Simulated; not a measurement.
Ir: geometry relaxation (part 1 of 2)

System: Ir (2 atoms in the cell).
Method: DFT, PBEsol, PAW with the program's default frozen-core files, scalar-relativistic, no spin polarisation.

The structure was built on a prototype by a generator; it need not be a known phase. It belongs to a series of runs on one base structure; here: cell relaxed at zero pressure. Figures and captions count atoms from 1; the log counts them from 0 in places.

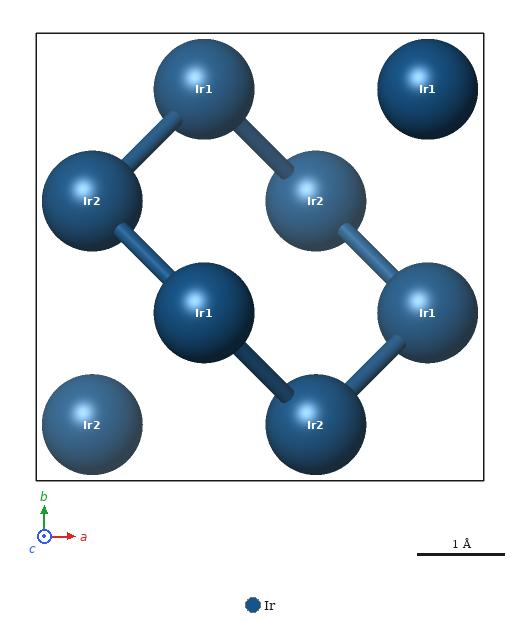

Fig. 1: The structure as given in the input (ball-and-stick view of the cell 4 times as large as that of the calculation, set on its symmetry axes, along the c axis; atoms are numbered from 1 in the order of the input). An atom can appear more than once, as a periodic image. Near neighbours in the periodic cell (some may lie outside the picture): Ir has 4 Ir at 2.25 Å.

Input:
```yaml
crystal:
  lattice:
    - [0.0, 2.599765758, 2.599765758]
    - [2.599765758, 0.0, 2.599765758]
    - [2.599765758, 2.599765758, 0.0]
  atoms:
    - { symbol: Ir, position: [-0.125, -0.125, -0.125] }
    - { symbol: Ir, position: [0.125, 0.125, 0.125] }
kpoints:
  mp_grid: { grid: [13, 13, 13] }
scf:
  occupations: { method: fermi_dirac, width: 0.05 }
hamiltonian:
  xc: pbesol
  pseudopotentials: { kind: paw }
output:
  forces: true
  stress: true
  write_density: true
  write_potential: true
  elf: true
  volumetric_format: npy
relax:
  f_tol: 0.005
  max_steps: 40
  cell: {}
```

Hardware: 1 thread of Arm Neoverse V1, 112 GiB of memory available, shared host.

Launched with:
```bash
dft run input.yaml --threads 1 --pin off --max-ram 2048MiB --backend cpu --events-out ev --progress --plain --runs-dir out
```

Log:
```
Engine: dft, aarch64-unknown-linux-gnu
Pseudopotentials: kind: paw
Pseudopotential: Ir, paw, valence charge 17, recommended cutoff 420 eV (normal), Ir.paw
Functional definition: PBEsol
  exchange = pbesol_x
  correlation = pbesol_c
Crystal: 2 atoms, lattice volume = 35.143 Å³
Basis set: ecut = 420 eV, 701 PW (Γ), exchange–correlation on 50×50×50 points (8 copies of the dense FFT grid, shifted against one another)
Bands: 21, of which v1, the nominal top of the filled ones, is band 17 counted from 1 (16 counted from 0)
Symmetry: 48 space group operations
Space group: Fd-3m (ITA 227), of the structure as read, at distance tolerance 3.3e-5 Å
k-points: 84 of 2197
Non-local potential: Ir, projectors of the file, l = 0: 3, l = 1: 2, l = 2: 2, l = 3: 1
PAW form: soft (Blöchl's): semilocal exchange-correlation on the pseudo side does not see the compensation charge
PAW frozen core: Ir, regenerated for the run's functional, and the local potential with it (the file was generated under x = pbe(κ = 0.804, μ = 0.2195149727645171), c = pbe(β = 0.06672455060314922))
PAW one-centre angular grid: Ir, 590 points (default); XC on 64 Gauss nodes
Initial density: superposition of atomic densities (neutral atoms: chi_scale 0, normalization atom), corrected by the library's trained network
Initial wavefunctions: pseudopotential atomic-orbital guess
Functional: x = pbesol(κ = 0.804, μ = 0.12345679012345678), c = pbesol(β = 0.046)
SCF iter   1: F=—  HF=-23594.725661 eV  |F-HF|=—  |Δ(HF+E_count)|=         —  Δρ=9.02e-3  dr2=2.00e-2  ethr=1.77e-3  ⟨swp⟩=5.7  Hψ=7668  notcnv=0
preconditioner: auto → Kerker (q_TF=auto, 2.713 Å⁻¹)  [metal: Δε(μ)=0.004 eV  Ē_g=8.029 eV  σ=0.050 eV  W_gap=0.02  n_scr=14 (ndim 8)  ℏωp=26.6 eV  f_vac=0.000  D(μ)=1.79/eV (n_scr^D=14)]
SCF iter   2: F=—  HF=-23594.722431 eV  |F-HF|=—  |Δ(HF+E_count)|=   3.23e-3  Δρ=4.63e-3  dr2=5.60e-3  ethr=5.87e-5  ⟨swp⟩=1.9  Hψ=2690  notcnv=0
SCF iter   3: F=—  HF=-23594.721356 eV  |F-HF|=—  |Δ(HF+E_count)|=   1.08e-3  Δρ=6.21e-4  dr2=1.27e-4  ethr=1.65e-5  ⟨swp⟩=2.0  Hψ=2518  notcnv=0
SCF iter   4: F=—  HF=-23594.721338 eV  |F-HF|=—  |Δ(HF+E_count)|=   1.76e-5  Δρ=1.43e-4  dr2=1.02e-5  ethr=3.73e-7  ⟨swp⟩=2.2  Hψ=2388  notcnv=0
SCF iter   5: F=—  HF=-23594.721339 eV  |F-HF|=—  |Δ(HF+E_count)|=   1.30e-6  Δρ=4.30e-5  dr2=6.34e-7  ethr=2.99e-8  ⟨swp⟩=2.3  Hψ=2459  notcnv=0
SCF iter   6: F=-23594.721340 eV  HF=-23594.721340 eV  |F-HF|=2.93e-8  |Δ(HF+E_count)|=   2.60e-7  Δρ=1.11e-5  dr2=2.94e-8  ethr=2.94e-10  ⟨swp⟩=7.8  Hψ=10297  notcnv=0
SCF 1 converged in 6 iterations: F = -23594.721340 eV  dr2 = 2.94e-8
  greatest PAW one-centre occupation: 1.000 electrons in one spin orbital (limit 2), on the Ir atom at site 1 (counted from 0), in its partial waves of l = 0
relax step   1: F+E_penalty+E_count = -23594.72133956 eV  Δ(F+E_penalty+E_count) = +0.000e0 eV  max|allowed force component| = 2.313e-18 eV/Å  Δτ_max = 0.0000 Å  P = +53.773 GPa  Ω = 35.143 Å³  (6 SCF iters, dr2 threshold 1.00e-7 eV, accepted)
Crystal: 2 atoms, lattice volume = 40.537 Å³
Basis set: ecut = 420 eV, 821 PW (Γ), exchange–correlation on 50×50×50 points (8 copies of the dense FFT grid, shifted against one another)
Initial density: handed on by an earlier stage of this run
Initial wavefunctions: those handed on with the density
iter 1 solved again at ethr=5.08e-5 eV; its pass at ethr=3.10e-3 eV (dr2=1.73e-2 eV) is discarded
SCF iter   1: F=—  HF=-23595.635137 eV  |F-HF|=—  |Δ(HF+E_count)|=         —  Δρ=7.58e-3  dr2=1.68e-2  ethr=5.08e-5  ⟨swp⟩=1.0  Hψ=9400  notcnv=0
preconditioner: auto → Kerker (q_TF=auto, 2.649 Å⁻¹)  [metal: Δε(μ)=0.025 eV  Ē_g=6.863 eV  σ=0.050 eV  W_gap=0.12  n_scr=14 (ndim 8)  ℏωp=24.7 eV  f_vac=0.007  D(μ)=2.16/eV (n_scr^D=14)]
SCF iter   2: F=—  HF=-23595.635343 eV  |F-HF|=—  |Δ(HF+E_count)|=   2.06e-4  Δρ=4.59e-3  dr2=7.50e-3  ethr=4.95e-5  ⟨swp⟩=1.0  Hψ=1764  notcnv=0
SCF iter   3: F=—  HF=-23595.634284 eV  |F-HF|=—  |Δ(HF+E_count)|=   1.06e-3  Δρ=7.96e-4  dr2=4.16e-4  ethr=2.21e-5  ⟨swp⟩=2.4  Hψ=2494  notcnv=0
SCF iter   4: F=—  HF=-23595.634270 eV  |F-HF|=—  |Δ(HF+E_count)|=   1.43e-5  Δρ=2.27e-4  dr2=2.10e-5  ethr=1.22e-6  ⟨swp⟩=2.7  Hψ=2526  notcnv=0
SCF iter   5: F=—  HF=-23595.634281 eV  |F-HF|=—  |Δ(HF+E_count)|=   1.08e-5  Δρ=3.80e-5  dr2=4.11e-7  ethr=6.18e-8  ⟨swp⟩=2.2  Hψ=2477  notcnv=0
SCF iter   6: F=-23595.634281 eV  HF=-23595.634281 eV  |F-HF|=5.81e-9  |Δ(HF+E_count)|=   4.67e-7  Δρ=4.66e-6  dr2=4.81e-9  ethr=5.88e-10  ⟨swp⟩=7.8  Hψ=10368  notcnv=0
SCF 2 converged in 6 iterations: F = -23595.634281 eV  dr2 = 4.81e-9
relax step   2: F+E_penalty+E_count = -23595.63428106 eV  Δ(F+E_penalty+E_count) = -9.129e-1 eV  max|allowed force component| = 6.245e-17 eV/Å  Δτ_max = 0.0000 Å  P = +6.424 GPa  Ω = 40.537 Å³  energy of the carried Pulay correction = -1.785e-3 eV  (6 SCF iters, dr2 threshold 2.00e-7 eV, accepted)
Crystal: 2 atoms, lattice volume = 41.398 Å³
Basis set: ecut = 420 eV, 869 PW (Γ), exchange–correlation on 50×50×50 points (8 copies of the dense FFT grid, shifted against one another)
iter 1 solved again at ethr=7.72e-7 eV; its pass at ethr=3.10e-3 eV (dr2=2.63e-4 eV) is discarded
SCF iter   1: F=—  HF=-23595.655366 eV  |F-HF|=—  |Δ(HF+E_count)|=         —  Δρ=1.08e-3  dr2=2.47e-4  ethr=7.72e-7  ⟨swp⟩=2.7  Hψ=10411  notcnv=0
preconditioner: auto → Kerker (q_TF=auto, 2.640 Å⁻¹)  [metal: Δε(μ)=0.018 eV  Ē_g=6.713 eV  σ=0.050 eV  W_gap=0.09  n_scr=14 (ndim 8)  ℏωp=24.5 eV  f_vac=0.004  D(μ)=2.24/eV (n_scr^D=14)]
SCF iter   2: F=—  HF=-23595.655374 eV  |F-HF|=—  |Δ(HF+E_count)|=   8.03e-6  Δρ=6.48e-4  dr2=1.14e-4  ethr=7.26e-7  ⟨swp⟩=1.0  Hψ=1764  notcnv=0
SCF iter   3: F=—  HF=-23595.655356 eV  |F-HF|=—  |Δ(HF+E_count)|=   1.78e-5  Δρ=9.37e-5  dr2=5.93e-6  ethr=3.34e-7  ⟨swp⟩=1.4  Hψ=2031  notcnv=0
SCF iter   4: F=—  HF=-23595.655356 eV  |F-HF|=—  |Δ(HF+E_count)|=   1.87e-7  Δρ=2.47e-5  dr2=2.80e-7  ethr=1.75e-8  ⟨swp⟩=2.2  Hψ=2440  notcnv=0
iter 5 did not close the SCF: its close was put off for the readings that it lacked (scf_convergence_deferred on its scf_iter line)
SCF iter   5: F=-23595.655356 eV  HF=-23595.655356 eV  |F-HF|=7.05e-9  |Δ(HF+E_count)|=   9.66e-8  Δρ=4.85e-6  dr2=6.12e-9  ethr=8.23e-10  ⟨swp⟩=2.1  Hψ=2445  notcnv=0
SCF iter   6: F=-23595.655356 eV  HF=-23595.655356 eV  |F-HF|=2.62e-10  |Δ(HF+E_count)|=   7.22e-9  Δρ=7.92e-7  dr2=1.21e-10  ethr=1.80e-11  ⟨swp⟩=4.8  Hψ=9203  notcnv=0
SCF 3 converged in 6 iterations: F = -23595.655356 eV  dr2 = 1.21e-10
relax step   3: F+E_penalty+E_count = -23595.65535616 eV  Δ(F+E_penalty+E_count) = -2.108e-2 eV  max|allowed force component| = 6.129e-17 eV/Å  Δτ_max = 0.0000 Å  P = +1.609 GPa  Ω = 41.398 Å³  energy of the carried Pulay correction = -2.047e-3 eV  (6 SCF iters, dr2 threshold 2.00e-7 eV, accepted)
Crystal: 2 atoms, lattice volume = 41.718 Å³
iter 1 solved again at ethr=1.36e-7 eV; its pass at ethr=3.10e-3 eV (dr2=4.63e-5 eV) is discarded
SCF iter   1: F=—  HF=-23595.656815 eV  |F-HF|=—  |Δ(HF+E_count)|=         —  Δρ=3.95e-4  dr2=3.21e-5  ethr=1.36e-7  ⟨swp⟩=2.7  Hψ=9780  notcnv=0
preconditioner: auto → Kerker (q_TF=auto, 2.637 Å⁻¹)  [metal: Δε(μ)=0.019 eV  Ē_g=6.657 eV  σ=0.050 eV  W_gap=0.09  n_scr=14 (ndim 8)  ℏωp=24.4 eV  f_vac=0.004  D(μ)=2.28/eV (n_scr^D=14)]
SCF iter   2: F=—  HF=-23595.656813 eV  |F-HF|=—  |Δ(HF+E_count)|=   2.33e-6  Δρ=2.38e-4  dr2=1.47e-5  ethr=9.44e-8  ⟨swp⟩=1.0  Hψ=1764  notcnv=0
SCF iter   3: F=—  HF=-23595.656811 eV  |F-HF|=—  |Δ(HF+E_count)|=   1.76e-6  Δρ=3.34e-5  dr2=7.80e-7  ethr=4.32e-8  ⟨swp⟩=1.0  Hψ=1764  notcnv=0
iter 4 did not close the SCF: its close was put off for the readings that it lacked (scf_convergence_deferred on its scf_iter line)
SCF iter   4: F=-23595.656811 eV  HF=-23595.656811 eV  |F-HF|=7.45e-9  |Δ(HF+E_count)|=   5.89e-9  Δρ=9.79e-6  dr2=4.43e-8  ethr=2.29e-9  ⟨swp⟩=2.0  Hψ=2405  notcnv=0
iter 5 did not close the SCF: its close was put off for the readings that it lacked (scf_convergence_deferred on its scf_iter line)
SCF iter   5: F=-23595.656811 eV  HF=-23595.656811 eV  |F-HF|=1.10e-9  |Δ(HF+E_count)|=   1.35e-8  Δρ=1.84e-6  dr2=9.77e-10  ethr=1.30e-10  ⟨swp⟩=2.3  Hψ=2474  notcnv=0
SCF iter   6: F=-23595.656811 eV  HF=-23595.656811 eV  |F-HF|=3.64e-11  |Δ(HF+E_count)|=   1.14e-9  Δρ=3.33e-7  dr2=2.13e-11  ethr=2.87e-12  ⟨swp⟩=4.3  Hψ=8567  notcnv=0
SCF 4 converged in 6 iterations: F = -23595.656811 eV  dr2 = 2.13e-11
relax step   4: F+E_penalty+E_count = -23595.65681110 eV  Δ(F+E_penalty+E_count) = -1.455e-3 eV  max|allowed force component| = 5.667e-17 eV/Å  Δτ_max = 0.0000 Å  P = -0.046 GPa  Ω = 41.718 Å³  energy of the carried Pulay correction = -2.143e-3 eV  (6 SCF iters, dr2 threshold 2.00e-7 eV, accepted)
Basis set: ecut = 420 eV, 869 PW (Γ), exchange–correlation on 54×54×54 points (8 copies of the dense FFT grid, shifted against one another)
Initial wavefunctions: pseudopotential atomic-orbital guess (no wavefunctions were taken with the density)
iter 1 solved again at ethr=2.31e-7 eV; its pass at ethr=3.10e-3 eV (dr2=7.85e-5 eV) is discarded
SCF iter   1: F=—  HF=-23595.659251 eV  |F-HF|=—  |Δ(HF+E_count)|=         —  Δρ=8.05e-4  dr2=8.64e-6  ethr=2.31e-7  ⟨swp⟩=3.0  Hψ=11824  notcnv=0
preconditioner: auto → Kerker (q_TF=auto, 2.637 Å⁻¹)  [metal: Δε(μ)=0.018 eV  Ē_g=6.657 eV  σ=0.050 eV  W_gap=0.09  n_scr=14 (ndim 8)  ℏωp=24.4 eV  f_vac=0.004  D(μ)=2.28/eV (n_scr^D=14)]
SCF iter   2: F=—  HF=-23595.659602 eV  |F-HF|=—  |Δ(HF+E_count)|=   3.51e-4  Δρ=4.11e-4  dr2=2.20e-6  ethr=2.54e-8  ⟨swp⟩=1.1  Hψ=1776  notcnv=0
SCF iter   3: F=—  HF=-23595.659726 eV  |F-HF|=—  |Δ(HF+E_count)|=   1.24e-4  Δρ=9.73e-6  dr2=6.43e-9  ethr=6.46e-9  ⟨swp⟩=1.0  Hψ=1765  notcnv=0
SCF iter   4: F=—  HF=-23595.659726 eV  |F-HF|=—  |Δ(HF+E_count)|=   3.08e-8  Δρ=1.71e-6  dr2=8.44e-10  ethr=1.89e-11  ⟨swp⟩=2.1  Hψ=2556  notcnv=0
SCF iter   5: F=—  HF=-23595.659726 eV  |F-HF|=—  |Δ(HF+E_count)|=  5.75e-10  Δρ=2.91e-7  dr2=4.48e-11  ethr=2.48e-12  ⟨swp⟩=2.0  Hψ=2475  notcnv=0
SCF iter   6: F=-23595.659726 eV  HF=-23595.659726 eV  |F-HF|=1.09e-11  |Δ(HF+E_count)|=    0.00e0  Δρ=1.24e-7  dr2=1.35e-11  ethr=1.00e-12  ⟨swp⟩=5.0  Hψ=7029  notcnv=0
SCF 5 converged in 6 iterations: F = -23595.659726 eV  dr2 = 1.35e-11
relax step   5: F+E_penalty+E_count = -23595.65972590 eV  Δ(F+E_penalty+E_count) = -2.915e-3 eV  max|allowed force component| = 6.014e-17 eV/Å  Δτ_max = 0.0000 Å  P = +0.113 GPa  Ω = 41.718 Å³  stress off target by 1.13e-1 GPa  SCF on the basis re-selected at this cell (its energy is not comparable with the rows above)  (6 SCF iters)
basis re-selected at this cell: Δ(F+E_penalty+E_count) = -2.915e-3 eV, ΔP = +0.159 GPa vs the last step (what re-selecting the basis moved, of the pressure what is left beyond the Pulay correction that the steps carried, after the strain that the cell walked since its last selection, with what the two solves' SCF thresholds leave and, on support functions, any second-order correction that the steps lacked; it is no measure of the basis error at this ecutwfc). The dense FFT grid was sized anew with the basis: this SCF ran on 27×27×27 points, the steps before it on 25×25×25, so part of this shift can come from that change (see relax.cell in the input reference). This SCF's stress stands 1.13e-1 GPa from its target on what of the cell is left free (relax.cell.stress_tol is 5.00e-2 GPa) and its largest allowed force component is 6.01e-17 eV/Å (relax.f_tol is 5.00e-3 eV/Å): not within both, so this SCF does not close the relaxation
Crystal: 2 atoms, lattice volume = 41.740 Å³
iter 1 solved again at ethr=5.85e-10 eV; its pass at ethr=3.10e-3 eV (dr2=1.99e-7 eV) is discarded
SCF iter   1: F=—  HF=-23595.659728 eV  |F-HF|=—  |Δ(HF+E_count)|=         —  Δρ=2.63e-5  dr2=1.48e-7  ethr=5.85e-10  ⟨swp⟩=3.1  Hψ=10160  notcnv=0
preconditioner: auto → Kerker (q_TF=auto, 2.637 Å⁻¹)  [metal: Δε(μ)=0.018 eV  Ē_g=6.653 eV  σ=0.050 eV  W_gap=0.09  n_scr=14 (ndim 8)  ℏωp=24.4 eV  f_vac=0.004  D(μ)=2.28/eV (n_scr^D=14)]
SCF iter   2: F=—  HF=-23595.659728 eV  |F-HF|=—  |Δ(HF+E_count)|=   4.35e-7  Δρ=1.59e-5  dr2=6.80e-8  ethr=4.34e-10  ⟨swp⟩=1.0  Hψ=1764  notcnv=0
iter 3 did not close the SCF: its close was put off for the readings that it lacked (scf_convergence_deferred on its scf_iter line)
SCF iter   3: F=-23595.659728 eV  HF=-23595.659728 eV  |F-HF|=9.53e-10  |Δ(HF+E_count)|=   7.89e-9  Δρ=2.28e-6  dr2=3.79e-9  ethr=2.00e-10  ⟨swp⟩=1.4  Hψ=2081  notcnv=0
iter 4 did not close the SCF: its close was put off for the readings that it lacked (scf_convergence_deferred on its scf_iter line)
SCF iter   4: F=-23595.659728 eV  HF=-23595.659728 eV  |F-HF|=4.00e-11  |Δ(HF+E_count)|=  6.91e-11  Δρ=6.63e-7  dr2=2.25e-10  ethr=1.12e-11  ⟨swp⟩=2.0  Hψ=2391  notcnv=0
iter 5 did not close the SCF: its close was put off for the readings that it lacked (scf_convergence_deferred on its scf_iter line)
SCF iter   5: F=-23595.659728 eV  HF=-23595.659728 eV  |F-HF|=1.09e-11  |Δ(HF+E_count)|=  5.09e-11  Δρ=1.27e-7  dr2=4.90e-12  ethr=1.00e-12  ⟨swp⟩=1.8  Hψ=2232  notcnv=0
SCF iter   6: F=-23595.659728 eV  HF=-23595.659728 eV  |F-HF|=1.09e-11  |Δ(HF+E_count)|=  1.82e-11  Δρ=1.79e-8  dr2=6.92e-14  ethr=1.00e-12  ⟨swp⟩=4.0  Hψ=6643  notcnv=0
SCF 6 converged in 6 iterations: F = -23595.659728 eV  dr2 = 6.92e-14
relax step   6: F+E_penalty+E_count = -23595.65972804 eV  Δ(F+E_penalty+E_count) = -2.142e-6 eV  max|allowed force component| = 2.660e-17 eV/Å  Δτ_max = 0.0000 Å  P = +0.004 GPa  Ω = 41.740 Å³  energy of the carried Pulay correction = -5.967e-6 eV  (6 SCF iters, accepted)
iter 1 solved again at ethr=1.76e-7 eV; its pass at ethr=3.10e-3 eV (dr2=5.98e-5 eV) is discarded
SCF iter   1: F=—  HF=-23595.659736 eV  |F-HF|=—  |Δ(HF+E_count)|=         —  Δρ=1.63e-6  dr2=5.69e-10  ethr=1.76e-7  ⟨swp⟩=3.0  Hψ=11906  notcnv=0
eigensolver tolerance schedule: the retry pair's looser diagonalisation over-reported the residual by 105173.41 of it (diagonalisation noise at an unbounded share of the residual, at the tolerance the schedule requests for it); recorded, not acted on — ethr = c·dr2/N_el stays at c = 1.0e-1
SCF iter   2: F=—  HF=-23595.659736 eV  |F-HF|=—  |Δ(HF+E_count)|=   1.86e-7  Δρ=9.45e-7  dr2=1.10e-10  ethr=1.67e-12  ⟨swp⟩=3.0  Hψ=4406  notcnv=0
SCF iter   3: F=—  HF=-23595.659736 eV  |F-HF|=—  |Δ(HF+E_count)|=  1.09e-11  Δρ=5.41e-7  dr2=3.91e-11  ethr=1.00e-12  ⟨swp⟩=1.0  Hψ=1764  notcnv=0
iter 4 did not close the SCF: its close was put off for the readings that it lacked (scf_convergence_deferred on its scf_iter line)
SCF iter   4: F=-23595.659736 eV  HF=-23595.659736 eV  |F-HF|=3.64e-12  |Δ(HF+E_count)|=  1.46e-11  Δρ=2.90e-8  dr2=6.55e-13  ethr=1.00e-12  ⟨swp⟩=1.0  Hψ=1764  notcnv=0
iter 5 did not close the SCF: its close was put off for the readings that it lacked (scf_convergence_deferred on its scf_iter line)
SCF iter   5: F=-23595.659736 eV  HF=-23595.659736 eV  |F-HF|=1.82e-11  |Δ(HF+E_count)|=  1.46e-11  Δρ=1.38e-8  dr2=1.76e-13  ethr=1.00e-12  ⟨swp⟩=1.0  Hψ=1764  notcnv=0
iter 6 did not close the SCF: its close was put off for the readings that it lacked (scf_convergence_deferred on its scf_iter line)
SCF iter   6: F=-23595.659736 eV  HF=-23595.659736 eV  |F-HF|=3.64e-12  |Δ(HF+E_count)|=  1.82e-11  Δρ=6.19e-9  dr2=1.84e-14  ethr=1.00e-12  ⟨swp⟩=1.0  Hψ=1764  notcnv=0
iter 7 did not close the SCF: its close was put off for the readings that it lacked (scf_convergence_deferred on its scf_iter line)
SCF iter   7: F=-23595.659736 eV  HF=-23595.659736 eV  |F-HF|=7.28e-12  |Δ(HF+E_count)|=    0.00e0  Δρ=2.57e-9  dr2=4.83e-15  ethr=1.00e-12  ⟨swp⟩=1.0  Hψ=1764  notcnv=0
SCF iter   8: F=-23595.659736 eV  HF=-23595.659736 eV  |F-HF|=0.00e0  |Δ(HF+E_count)|=  7.28e-12  Δρ=3.36e-10  dr2=2.75e-17  ethr=1.00e-12  ⟨swp⟩=2.0  Hψ=4628  notcnv=0
SCF 7 converged in 8 iterations: F = -23595.659736 eV  dr2 = 2.75e-17
relax step   7: F+E_penalty+E_count = -23595.65973557 eV  Δ(F+E_penalty+E_count) = -7.528e-6 eV  max|allowed force component| = 2.544e-17 eV/Å  Δτ_max = 0.0000 Å  P = +0.004 GPa  Ω = 41.740 Å³  stress off target by 3.73e-3 GPa  SCF on the basis re-selected at this cell (its energy is not comparable with the rows above)  (8 SCF iters)
```

Cost: the run behind this (2 atoms in its input) took 26 s on one thread of Arm Neoverse V1. The machine was shared, and the program was a development build.
